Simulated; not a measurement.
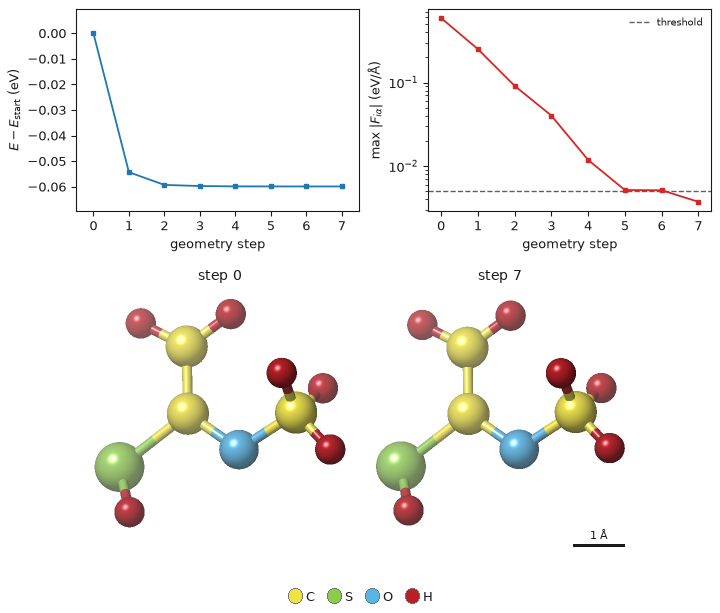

First and last geometry of a relaxation of C$_{3}$H$_{6}$OS, with the history of the run. Style: ball-and-stick. Shown at a tilt.

The start comes from PBE-D4/def2-SVP.

Method: RKS PBE0-D4/def2-TZVP.

Input
```yaml
crystal:
  periodic: [false, false, false]
  atoms:
    - {symbol: C, position_ang: [0.090949, 1.339273, 0.662616]}
    - {symbol: C, position_ang: [-0.266350, 0.038130, 0.780382]}
    - {symbol: S, position_ang: [-0.894816, -0.613336, 2.314350]}
    - {symbol: O, position_ang: [-0.259798, -0.905956, -0.196535]}
    - {symbol: C, position_ang: [0.244463, -0.517855, -1.465945]}
    - {symbol: H, position_ang: [0.092279, 1.983824, 1.550331]}
    - {symbol: H, position_ang: [0.360796, 1.785850, -0.303195]}
    - {symbol: H, position_ang: [-0.424949, -1.876263, 2.099465]}
    - {symbol: H, position_ang: [0.232838, -1.424895, -2.097808]}
    - {symbol: H, position_ang: [-0.394462, 0.263760, -1.934065]}
    - {symbol: H, position_ang: [1.284649, -0.129433, -1.388997]}
basis:
  gaussian: {orbitals: def2-TZVP}
hamiltonian: {xc: pbe0, dispersion: d4}
relax: {f_tol: 0.005, max_steps: 150}
```

Run as
```bash
dft run in.yaml --threads 4 --pin off --events-out ev --progress --plain --max-ram 10444MiB
```

> Did the run converge, and what did it change?

It converged. The largest move after the best rigid fit is that of H6, 0.046 Å. Largest moves by element: H 0.046 Å, S 0.033 Å, C 0.031 Å, O 0.006 Å. Some distances before and after: C2–S3 1.781 → 1.759 Å, S3–H8 1.365 → 1.343 Å, C1–C2 1.354 → 1.334 Å, C5–H10 1.113 → 1.094 Å. Over 7 geometry steps the energy falls by 0.060 eV. Largest force component: 0.59 eV/Å at the start, 0.0037 eV/Å at the end.

```csv
step,"E − E(0), eV","largest force component, eV/Å"
0,0.0000,0.5917
1,-0.0543,0.2515
2,-0.0593,0.0915
3,-0.0597,0.0403
4,-0.0598,0.0119
5,-0.0599,0.0052
6,-0.0599,0.0051
7,-0.0599,0.0037
```

The PBE0-D4/def2-TZVP relaxation behind this (11 atoms in its input) took 20 s of wall time on 4 threads of Arm Neoverse V2. The host was shared, and the program was a development build.
